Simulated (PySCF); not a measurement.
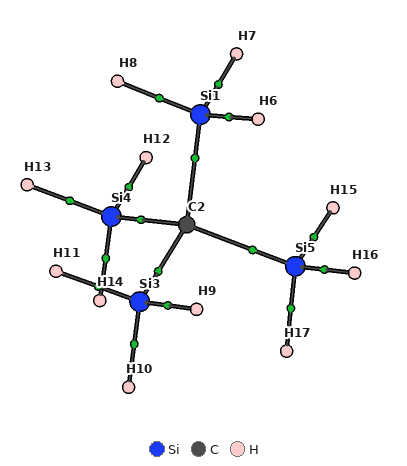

*CH$_{12}$Si$_{4}$, SMILES `[SiH3]C([SiH3])([SiH3])[SiH3]`. Molecular graph of the electron density (QTAIM): bond paths, bond critical points (green), ring points (magenta, if any); weak paths are dashed.*

PySCF calculation, PBE/def2-TZVP, gas phase; geometry: GFN2-xTB. No frequency check shows the geometry to be a minimum.

Cartesian coordinates (Å):

```
Si1      1.0832   -0.1172   -1.5637
C2      -0.0004   -0.0004   -0.0004
Si3      1.0931   -0.2154    1.5464
Si4     -0.8527    1.7040    0.0565
Si5     -1.3235   -1.3713   -0.0389
H6       1.7507   -1.4208   -1.6315
H7       0.2660    0.0455   -2.7701
H8       2.1111    0.9305   -1.5567
H9       1.7592   -1.5212    1.5288
H10      0.2808   -0.1305    2.7661
H11      2.1205    0.8292    1.6006
H12     -1.7004    1.8954   -1.1243
H13      0.1470    2.7781    0.0888
H14     -1.6941    1.8199    1.2516
H15     -2.1774   -1.2279   -1.2242
H16     -0.6924   -2.6944   -0.0854
H17     -2.1711   -1.3035    1.1555
```

How many critical points of each kind are there, and does the count close?

17 nuclei, 16 bond, 0 ring and 0 cage critical points: 17 − 16 + 0 − 0 = 1, as the Poincaré–Hopf relation requires.

Tabulate density, Laplacian, ellipticity and energy density at the bond critical points (atomic units).

```
             bond  length (Å)  ρ (a.u.)  ∇²ρ (a.u.)     ε  H (a.u.)
Si3–H9 (12 alike)       1.466     0.124       +0.17  0.02    −0.077
 C2–Si5 (4 alike)       1.906     0.108       +0.15  0.00    −0.062
```

What kind of interaction is Si3–H9?

Polar or intermediate (positive Laplacian, negative energy density H): ρ = 0.124, ∇²ρ = +0.17, H = −0.077 a.u.

The PySCF run took 73 s on 1 thread of Arm Neoverse V1, with other jobs on the host, peak memory 0.84 GiB.
